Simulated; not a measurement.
**Run report: TiSi16, molecular dynamics (part 1 of 4)**

TiSi16 (defect cell, 17 atoms in the cell), computed with DFT PBEsol, scalar-relativistic, plane waves, PAW, PAW set soft_1, no spin polarisation.

It belongs to a series of runs on one base structure; here: dynamics from the start.

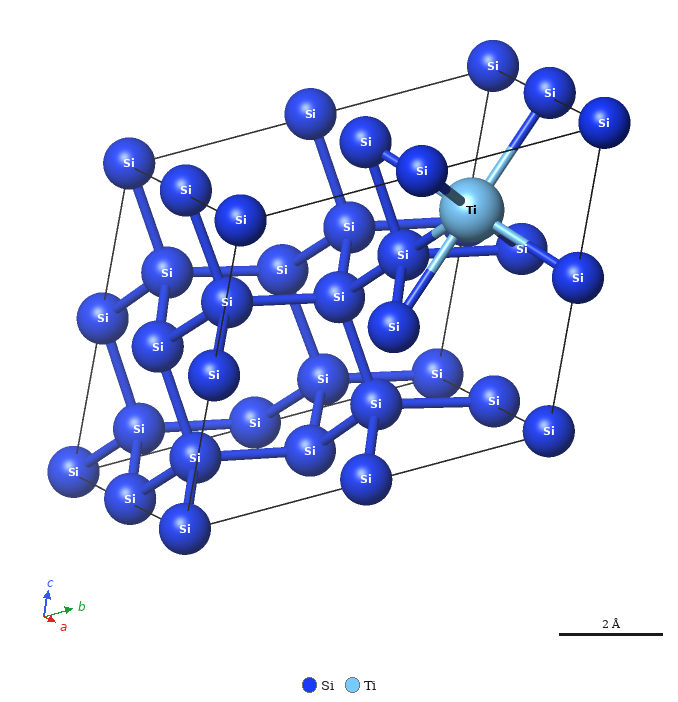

Figure 1. The structure as given in the input (ball-and-stick view of the cell of the calculation, seen slightly off an axis). An atom can appear more than once, as a periodic image.

Input:
```yaml
accuracy: low
crystal:
  lattice:
    - [0.0, 5.43, 5.43]
    - [5.43, 0.0, 5.43]
    - [5.43, 5.43, 0.0]
  atoms:
    - { symbol: Si, position: [-0.01048793, 0.00359078, 0.00387543] }
    - { symbol: Si, position: [0.11286743, 0.12708492, 0.12736847] }
    - { symbol: Si, position: [-0.00787408, 0.00685664, 0.50087721] }
    - { symbol: Si, position: [0.11257889, 0.1272452, 0.63354615] }
    - { symbol: Si, position: [-0.00784015, 0.50059375, 0.00713108] }
    - { symbol: Si, position: [0.11263762, 0.6332595, 0.1274992] }
    - { symbol: Si, position: [-0.00809229, 0.5007623, 0.50101756] }
    - { symbol: Si, position: [0.12585774, 0.62477794, 0.6250263] }
    - { symbol: Si, position: [0.48642712, 0.00671137, 0.00705885] }
    - { symbol: Si, position: [0.61915904, 0.12711013, 0.12745784] }
    - { symbol: Si, position: [0.48614503, 0.0069273, 0.50094313] }
    - { symbol: Si, position: [0.61024695, 0.14074576, 0.62499448] }
    - { symbol: Si, position: [0.48620267, 0.5006022, 0.00724196] }
    - { symbol: Si, position: [0.61029904, 0.62465163, 0.14107691] }
    - { symbol: Si, position: [0.48889592, 0.50387699, 0.50421424] }
    - { symbol: Si, position: [0.60994389, 0.62492243, 0.62522265] }
    - { symbol: Ti, position: [0.73904272, 0.75380145, 0.75412141] }
basis:
  ecutwfc: 420.0
kpoints:
  mp_grid: { grid: [2, 2, 2] }
hamiltonian:
  xc: pbesol
  pseudopotentials: { kind: paw, paw: { folder: soft_1 } }
scf:
  occupations: { method: fermi_dirac, width: 0.02 }
  lower_state_search: "off"
md:
  timestep: 2
  n_steps: 130
  ensemble: nvt_langevin
  temperature: 1500.0
  initial_velocities: maxwell_boltzmann
  seed: 444000
  friction: 0.02
```

Machine: 1 thread of Arm Neoverse V2, 24 GiB of memory available, shared host.

Run as:
```bash
dft run input.yaml --threads 1 --pin off --max-ram 3072MiB --backend cpu --events-out ev --progress --plain --runs-dir out
```

Log:
```
Warning: md: disabling space-group detection — thermal motion breaks the input geometry's symmetry, so no spatial operation reduces the k-mesh or symmetrises the density; time reversal is kept, so that k and −k are solved as one point where they differ and the mesh holds both, and exact exchange and, on two spinor components, a DFT+U term hold to it where the run has them: on two components no moment then forms, and a state that bears one, which a typed moment (crystal.atoms[].spin; refused beside efield: under a hybrid functional) reaches, can lie lower, under hf by electronvolts; crystal.symmetry.detect: false (a key that needs symmetry detection or time reversal refuses this as the deck is read) with time_reversal: false beside it drops time reversal too
Warning: [file] the record states the generating functional pbe (its physics header spells it `PBE`), which answers neither for hamiltonian.xc's functional nor for the pbesol family's — results may be inconsistent (PPs are generated against a specific XC)
Warning: [file] the record states the generating functional pbe (its physics header spells it `PBE`), which answers neither for hamiltonian.xc's functional nor for the pbesol family's — results may be inconsistent (PPs are generated against a specific XC)
Engine: dft, aarch64-unknown-linux-gnu
Pseudopotentials: kind: paw
Pseudopotential: Si, paw, valence charge 4, recommended cutoff 420 eV (normal), [file]
Pseudopotential: Ti, paw, valence charge 12, recommended cutoff 420 eV (normal), [file]
Functional definition: PBEsol
  exchange = pbesol_x
  correlation = pbesol_c
Crystal: 17 atoms, lattice volume = 320.206 Å³
Basis set: ecut = 420 eV, 6231 PW (Γ), exchange–correlation on 108×108×108 points (8 copies of the dense FFT grid, shifted against one another)
Bands: 55, of which v1, the nominal top of the filled ones, is band 38 counted from 1 (37 counted from 0)
Symmetry: 1 space group operations
k-points: 8
Non-local potential: Si, projectors of the file, l = 0: 2, l = 1: 2, l = 2: 1
Non-local potential: Ti, projectors of the file, l = 0: 3, l = 1: 2, l = 2: 3, l = 3: 1
PAW form: soft (Blöchl's): semilocal exchange-correlation on the pseudo side does not see the compensation charge
PAW frozen core: Si, regenerated for the run's functional, and the local potential with it (the file was generated under x = pbe(κ = 0.804, μ = 0.2195149727645171), c = pbe(β = 0.06672455060314922))
PAW frozen core: Ti, regenerated for the run's functional, and the local potential with it (the file was generated under x = pbe(κ = 0.804, μ = 0.2195149727645171), c = pbe(β = 0.06672455060314922))
PAW one-centre angular grid: Si, 110 points (default); XC on 64 Gauss nodes
PAW one-centre angular grid: Ti, 590 points (default); XC on 64 Gauss nodes
Initial density: superposition of atomic densities (chi_scale 0.1, normalization cell, long waves kept (reshape's long-wave potential 0.02 eV rms))
Initial wavefunctions: pseudopotential atomic-orbital guess
Functional: x = pbesol(κ = 0.804, μ = 0.12345679012345678), c = pbesol(β = 0.046)
SCF iter   1: F=—  HF=-12422.341406 eV  |F-HF|=—  |Δ(HF+E_count)|=         —  Δρ=9.08e-2  dr2=7.13e1  ethr=3.10e-3  ⟨swp⟩=7.1  Hψ=2205  notcnv=0  defer=40
preconditioner: auto → Kerker (q_TF=auto, 2.147 Å⁻¹)  [metal: Δε(μ)=0.020 eV  Ē_g=7.554 eV  σ=0.020 eV  W_gap=0.24  n_scr=58 (ndim 8)  ℏωp=17.1 eV  f_vac=0.000  D(μ)=39.82/eV (n_scr^D=560)]
SCF iter   2: F=—  HF=-12418.008729 eV  |F-HF|=—  |Δ(HF+E_count)|=    4.33e0  Δρ=4.50e-2  dr2=1.94e1  ethr=3.10e-3  ⟨swp⟩=4.1  Hψ=884  notcnv=0  defer=63
SCF iter   3: F=—  HF=-12415.868575 eV  |F-HF|=—  |Δ(HF+E_count)|=    2.14e0  Δρ=5.97e-3  dr2=2.61e-1  ethr=3.10e-3  ⟨swp⟩=3.4  Hψ=752  notcnv=0  defer=63
SCF iter   4: F=—  HF=-12415.843533 eV  |F-HF|=—  |Δ(HF+E_count)|=   2.50e-2  Δρ=2.06e-3  dr2=2.85e-2  ethr=3.44e-4  ⟨swp⟩=3.2  Hψ=639  notcnv=0  defer=58
SCF iter   5: F=—  HF=-12415.844862 eV  |F-HF|=—  |Δ(HF+E_count)|=   1.33e-3  Δρ=5.45e-4  dr2=1.80e-3  ethr=3.75e-5  ⟨swp⟩=3.2  Hψ=631  notcnv=0  defer=58
SCF iter   6: F=—  HF=-12415.844986 eV  |F-HF|=—  |Δ(HF+E_count)|=   1.24e-4  Δρ=1.77e-4  dr2=1.79e-4  ethr=2.37e-6  ⟨swp⟩=2.2  Hψ=599  notcnv=0  defer=58
SCF iter   7: F=—  HF=-12415.844975 eV  |F-HF|=—  |Δ(HF+E_count)|=   1.06e-5  Δρ=4.66e-5  dr2=1.18e-5  ethr=2.36e-7  ⟨swp⟩=2.0  Hψ=592  notcnv=0  defer=58
SCF iter   8: F=—  HF=-12415.844947 eV  |F-HF|=—  |Δ(HF+E_count)|=   2.76e-5  Δρ=1.20e-5  dr2=4.85e-7  ethr=1.55e-8  ⟨swp⟩=2.2  Hψ=660  notcnv=0  defer=58
SCF iter   9: F=—  HF=-12415.844947 eV  |F-HF|=—  |Δ(HF+E_count)|=   2.46e-8  Δρ=4.01e-6  dr2=6.07e-8  ethr=6.38e-10  ⟨swp⟩=2.0  Hψ=691  notcnv=0  defer=58
SCF iter  10: F=-12415.844947 eV  HF=-12415.844947 eV  |F-HF|=1.86e-9  |Δ(HF+E_count)|=  7.09e-11  Δρ=7.89e-7  dr2=5.70e-9  ethr=2.24e-11  ⟨swp⟩=4.9  Hψ=1380  notcnv=0
SCF 1 converged in 10 iterations: F = -12415.844947 eV  dr2 = 5.70e-9
  greatest PAW one-centre occupation: 0.998 electrons in one spin orbital (limit 2), on the Ti atom at site 16 (counted from 0), in its partial waves of l = 0
md step     0: t =     0.00 fs  T =  1411.8 K  F+E_penalty+E_count = -12415.84494741 eV  E_kin = 3.102240 eV  (10 SCF iters)
Initial density: handed on by an earlier stage of this run
Initial wavefunctions: those handed on with the density
iter 1 solved again at ethr=4.53e-5 eV; its pass at ethr=3.10e-3 eV (dr2=3.44e-2 eV) is discarded
SCF iter   1: F=—  HF=-12415.793743 eV  |F-HF|=—  |Δ(HF+E_count)|=         —  Δρ=2.53e-3  dr2=3.88e-2  ethr=4.53e-5  ⟨swp⟩=7.0  Hψ=2665  notcnv=0  defer=7
preconditioner: auto → Kerker (q_TF=auto, 2.147 Å⁻¹)  [metal: Δε(μ)=0.039 eV  Ē_g=7.526 eV  σ=0.020 eV  W_gap=0.45  n_scr=58 (ndim 8)  ℏωp=17.1 eV  f_vac=0.000  D(μ)=19.60/eV (n_scr^D=180)]
SCF iter   2: F=—  HF=-12415.788022 eV  |F-HF|=—  |Δ(HF+E_count)|=   5.72e-3  Δρ=1.31e-3  dr2=1.09e-2  ethr=4.53e-5  ⟨swp⟩=2.5  Hψ=519  notcnv=0  defer=3
preconditioner: auto → Resta (q_TF=auto, 2.147 Å⁻¹)  ε∞=6.2  [insulator: Δε(μ)=0.044 eV  Ē_g=7.528 eV  σ=0.020 eV  W_gap=0.50  n_scr=58 (ndim 8)  ℏωp=17.1 eV  f_vac=0.000  D(μ)=19.04/eV (n_scr^D=180)  ε∞_Penn≈6.2]
SCF iter   3: F=—  HF=-12415.785671 eV  |F-HF|=—  |Δ(HF+E_count)|=   2.35e-3  Δρ=3.08e-4  dr2=5.99e-4  ethr=1.43e-5  ⟨swp⟩=3.5  Hψ=737  notcnv=0  defer=2
SCF iter   4: F=—  HF=-12415.785592 eV  |F-HF|=—  |Δ(HF+E_count)|=   7.94e-5  Δρ=7.37e-5  dr2=3.14e-5  ethr=7.88e-7  ⟨swp⟩=2.4  Hψ=720  notcnv=0
SCF iter   5: F=—  HF=-12415.785583 eV  |F-HF|=—  |Δ(HF+E_count)|=   8.68e-6  Δρ=2.26e-5  dr2=1.90e-6  ethr=4.14e-8  ⟨swp⟩=2.9  Hψ=724  notcnv=0
SCF iter   6: F=—  HF=-12415.785541 eV  |F-HF|=—  |Δ(HF+E_count)|=   4.16e-5  Δρ=4.23e-6  dr2=8.74e-8  ethr=2.51e-9  ⟨swp⟩=2.4  Hψ=762  notcnv=0
SCF iter   7: F=-12415.785541 eV  HF=-12415.785541 eV  |F-HF|=3.57e-9  |Δ(HF+E_count)|=   2.00e-8  Δρ=1.22e-6  dr2=7.00e-9  ethr=2.24e-11  ⟨swp⟩=5.2  Hψ=1500  notcnv=0
SCF 2 converged in 7 iterations: F = -12415.785541 eV  dr2 = 7.00e-9
md step     1: t =     2.00 fs  T =  1489.8 K  F+E_penalty+E_count = -12415.78554144 eV  E_kin = 3.273774 eV  (7 SCF iters)
[... from here on the SCF iterations and repeated set-up lines of each step are left out, up to the last step ...]
md step     2: t =     4.00 fs  T =  1484.6 K  F+E_penalty+E_count = -12415.60157767 eV  E_kin = 3.262365 eV  (7 SCF iters)
md step     3: t =     6.00 fs  T =  1378.5 K  F+E_penalty+E_count = -12415.30756448 eV  E_kin = 3.029095 eV  (7 SCF iters)
md step     4: t =     8.00 fs  T =  1300.3 K  F+E_penalty+E_count = -12414.95800762 eV  E_kin = 2.857269 eV  (7 SCF iters)
md step     5: t =    10.00 fs  T =  1057.1 K  F+E_penalty+E_count = -12414.60026214 eV  E_kin = 2.322847 eV  (6 SCF iters)
md step     6: t =    12.00 fs  T =   830.0 K  F+E_penalty+E_count = -12414.29580915 eV  E_kin = 1.823842 eV  (6 SCF iters)
md step     7: t =    14.00 fs  T =   684.5 K  F+E_penalty+E_count = -12414.09762649 eV  E_kin = 1.504135 eV  (6 SCF iters)
md step     8: t =    16.00 fs  T =   693.3 K  F+E_penalty+E_count = -12413.99644664 eV  E_kin = 1.523498 eV  (6 SCF iters)
md step     9: t =    18.00 fs  T =   793.7 K  F+E_penalty+E_count = -12413.97876257 eV  E_kin = 1.744091 eV  (6 SCF iters)
md step    10: t =    20.00 fs  T =   775.0 K  F+E_penalty+E_count = -12414.00928502 eV  E_kin = 1.703056 eV  (7 SCF iters)
md step    11: t =    22.00 fs  T =   949.8 K  F+E_penalty+E_count = -12414.07494653 eV  E_kin = 2.087195 eV  (6 SCF iters)
md step    12: t =    24.00 fs  T =  1039.6 K  F+E_penalty+E_count = -12414.16350186 eV  E_kin = 2.284403 eV  (6 SCF iters)
md step    13: t =    26.00 fs  T =  1290.9 K  F+E_penalty+E_count = -12414.24777256 eV  E_kin = 2.836542 eV  (6 SCF iters)
md step    14: t =    28.00 fs  T =  1346.1 K  F+E_penalty+E_count = -12414.31009989 eV  E_kin = 2.957898 eV  (6 SCF iters)
md step    15: t =    30.00 fs  T =  1291.9 K  F+E_penalty+E_count = -12414.34165627 eV  E_kin = 2.838773 eV  (6 SCF iters)
md step    16: t =    32.00 fs  T =  1409.5 K  F+E_penalty+E_count = -12414.35847694 eV  E_kin = 3.097276 eV  (6 SCF iters)
md step    17: t =    34.00 fs  T =  1310.5 K  F+E_penalty+E_count = -12414.34319831 eV  E_kin = 2.879684 eV  (6 SCF iters)
md step    18: t =    36.00 fs  T =  1269.7 K  F+E_penalty+E_count = -12414.28607013 eV  E_kin = 2.790037 eV  (6 SCF iters)
md step    19: t =    38.00 fs  T =  1314.6 K  F+E_penalty+E_count = -12414.19612326 eV  E_kin = 2.888802 eV  (6 SCF iters)
md step    20: t =    40.00 fs  T =  1282.1 K  F+E_penalty+E_count = -12414.10165731 eV  E_kin = 2.817378 eV  (7 SCF iters)
md step    21: t =    42.00 fs  T =  1326.3 K  F+E_penalty+E_count = -12414.00955166 eV  E_kin = 2.914368 eV  (6 SCF iters)
md step    22: t =    44.00 fs  T =  1243.3 K  F+E_penalty+E_count = -12413.90245773 eV  E_kin = 2.732100 eV  (6 SCF iters)
md step    23: t =    46.00 fs  T =  1049.9 K  F+E_penalty+E_count = -12413.79221595 eV  E_kin = 2.307001 eV  (6 SCF iters)
md step    24: t =    48.00 fs  T =  1151.6 K  F+E_penalty+E_count = -12413.69354781 eV  E_kin = 2.530539 eV  (6 SCF iters)
md step    25: t =    50.00 fs  T =  1065.6 K  F+E_penalty+E_count = -12413.61013685 eV  E_kin = 2.341629 eV  (6 SCF iters)
md step    26: t =    52.00 fs  T =  1108.9 K  F+E_penalty+E_count = -12413.55153323 eV  E_kin = 2.436744 eV  (6 SCF iters)
md step    27: t =    54.00 fs  T =  1228.6 K  F+E_penalty+E_count = -12413.50202934 eV  E_kin = 2.699681 eV  (6 SCF iters)
md step    28: t =    56.00 fs  T =  1123.2 K  F+E_penalty+E_count = -12413.44647126 eV  E_kin = 2.468098 eV  (6 SCF iters)
md step    29: t =    58.00 fs  T =  1174.6 K  F+E_penalty+E_count = -12413.39197236 eV  E_kin = 2.581095 eV  (6 SCF iters)
md step    30: t =    60.00 fs  T =  1050.5 K  F+E_penalty+E_count = -12413.36554455 eV  E_kin = 2.308460 eV  (7 SCF iters)
md step    31: t =    62.00 fs  T =  1018.2 K  F+E_penalty+E_count = -12413.37130402 eV  E_kin = 2.237303 eV  (6 SCF iters)
md step    32: t =    64.00 fs  T =  1131.4 K  F+E_penalty+E_count = -12413.37374610 eV  E_kin = 2.486076 eV  (5 SCF iters)
md step    33: t =    66.00 fs  T =  1117.3 K  F+E_penalty+E_count = -12413.37826320 eV  E_kin = 2.455080 eV  (6 SCF iters)
md step    34: t =    68.00 fs  T =  1173.3 K  F+E_penalty+E_count = -12413.40815486 eV  E_kin = 2.578222 eV  (6 SCF iters)
md step    35: t =    70.00 fs  T =  1391.1 K  F+E_penalty+E_count = -12413.42856838 eV  E_kin = 3.056860 eV  (6 SCF iters)
md step    36: t =    72.00 fs  T =  1406.7 K  F+E_penalty+E_count = -12413.38267122 eV  E_kin = 3.091099 eV  (6 SCF iters)
md step    37: t =    74.00 fs  T =  1306.8 K  F+E_penalty+E_count = -12413.28928941 eV  E_kin = 2.871621 eV  (6 SCF iters)
md step    38: t =    76.00 fs  T =  1236.2 K  F+E_penalty+E_count = -12413.18498902 eV  E_kin = 2.716552 eV  (6 SCF iters)
md step    39: t =    78.00 fs  T =  1279.1 K  F+E_penalty+E_count = -12413.07831083 eV  E_kin = 2.810640 eV  (6 SCF iters)
md step    40: t =    80.00 fs  T =  1223.2 K  F+E_penalty+E_count = -12413.01356115 eV  E_kin = 2.687927 eV  (7 SCF iters)
md step    41: t =    82.00 fs  T =  1128.4 K  F+E_penalty+E_count = -12413.00156077 eV  E_kin = 2.479623 eV  (6 SCF iters)
md step    42: t =    84.00 fs  T =  1159.8 K  F+E_penalty+E_count = -12413.04053805 eV  E_kin = 2.548658 eV  (6 SCF iters)
md step    43: t =    86.00 fs  T =  1280.0 K  F+E_penalty+E_count = -12413.12528581 eV  E_kin = 2.812739 eV  (6 SCF iters)
md step    44: t =    88.00 fs  T =  1362.2 K  F+E_penalty+E_count = -12413.21972750 eV  E_kin = 2.993388 eV  (6 SCF iters)
md step    45: t =    90.00 fs  T =  1435.3 K  F+E_penalty+E_count = -12413.32128863 eV  E_kin = 3.153893 eV  (6 SCF iters)
md step    46: t =    92.00 fs  T =  1644.8 K  F+E_penalty+E_count = -12413.44449446 eV  E_kin = 3.614355 eV  (5 SCF iters)
md step    47: t =    94.00 fs  T =  1518.7 K  F+E_penalty+E_count = -12413.54443538 eV  E_kin = 3.337133 eV  (5 SCF iters)
md step    48: t =    96.00 fs  T =  1296.0 K  F+E_penalty+E_count = -12413.59439661 eV  E_kin = 2.847834 eV  (5 SCF iters)
md step    49: t =    98.00 fs  T =  1328.1 K  F+E_penalty+E_count = -12413.60208279 eV  E_kin = 2.918353 eV  (6 SCF iters)
md step    50: t =   100.00 fs  T =  1296.6 K  F+E_penalty+E_count = -12413.57928643 eV  E_kin = 2.849262 eV  (7 SCF iters)
md step    51: t =   102.00 fs  T =  1368.6 K  F+E_penalty+E_count = -12413.53775426 eV  E_kin = 3.007363 eV  (6 SCF iters)
md step    52: t =   104.00 fs  T =  1555.5 K  F+E_penalty+E_count = -12413.44713999 eV  E_kin = 3.418045 eV  (6 SCF iters)
md step    53: t =   106.00 fs  T =  1590.9 K  F+E_penalty+E_count = -12413.31525442 eV  E_kin = 3.495898 eV  (6 SCF iters)
md step    54: t =   108.00 fs  T =  1593.0 K  F+E_penalty+E_count = -12413.15930670 eV  E_kin = 3.500479 eV  (6 SCF iters)
md step    55: t =   110.00 fs  T =  1461.0 K  F+E_penalty+E_count = -12412.98764421 eV  E_kin = 3.210510 eV  (6 SCF iters)
md step    56: t =   112.00 fs  T =  1591.2 K  F+E_penalty+E_count = -12412.84890273 eV  E_kin = 3.496487 eV  (7 SCF iters)
md step    57: t =   114.00 fs  T =  1775.6 K  F+E_penalty+E_count = -12412.74510086 eV  E_kin = 3.901800 eV  (6 SCF iters)
md step    58: t =   116.00 fs  T =  1827.5 K  F+E_penalty+E_count = -12412.68520320 eV  E_kin = 4.015876 eV  (6 SCF iters)
md step    59: t =   118.00 fs  T =  1906.4 K  F+E_penalty+E_count = -12412.65693531 eV  E_kin = 4.189137 eV  (6 SCF iters)
md step    60: t =   120.00 fs  T =  1810.1 K  F+E_penalty+E_count = -12412.65207631 eV  E_kin = 3.977518 eV  (7 SCF iters)
```

Run time: the PBEsol dynamics run behind this (17 atoms in its input) took 13 min of wall time on one thread of Arm Neoverse V2. The machine was shared, and the program was a development build.
